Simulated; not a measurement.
System: P chain started as a dimerised line.

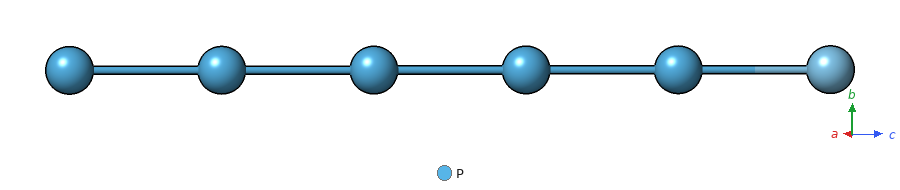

The structure (phosphorus blue). 1×1×2 cells are drawn. Some periodic images of atoms are drawn too.

The cell holds 2 atoms: 2 P. Cell: a = 7.500 Å, b = 7.500 Å, c = 4.140 Å, α = 90.0°, β = 90.0°, γ = 90.0°. Vacuum lies along a and b. The structure's axis is c.

```xyz
2
Lattice="7.5000 0.0000 0.0000 0.0000 7.5000 0.0000 0.0000 0.0000 4.1403" Properties=species:S:1:pos:R:3
P     3.7500    3.7500    4.0367
P     3.7500    3.7500    1.9668
```

Computed with an electronic-structure code: DFT LDA, plane waves, PAW; channels and complex bands of a perfect chain. Settings: cutoff 420 eV, 1×1×20 k-mesh, smearing width 0.05 eV.

**Question.** Predict the electronic bands.

An even count of 10 valence electrons could fill 5 bands, but bands overlap in energy here, so the system is a metal. Of the bands kept, 2 cross the Fermi level on this path.

Electronic bands along the path, in eV, zero at the Fermi level:

```
point  band 2  band 3  band 4  band 5  band 6  band 7  band 8  band 9
    Γ   -6.11   -3.86   -2.84   -2.84    3.65    3.65    3.82    5.54
    Z  -10.91   -0.89   -0.89   -0.89   -0.89    3.61    3.62    6.56
```

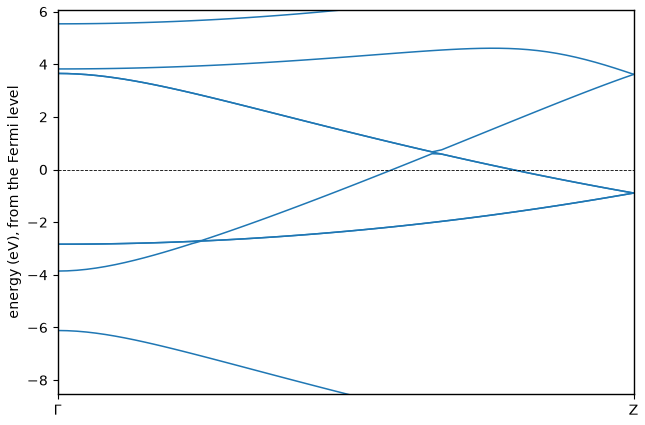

Electronic bands along the path.

Measured cost: 9.1 s on 4 threads of Arm Neoverse V2, shared host (SCF, transmission, bands and DOS, LDA, P, 2 atoms, k-mesh 1×1×20, cutoff 420 eV).

[Logs are printed without paths, hosts, clocks, repeated set-up lines and the standing remarks that a program may print on its own settings, such as how far it seeks lower states.]

[Hosts, paths, dates, database ids (printed as entryN), source tags and the programs' standing remarks are cut or masked in the printed files.]
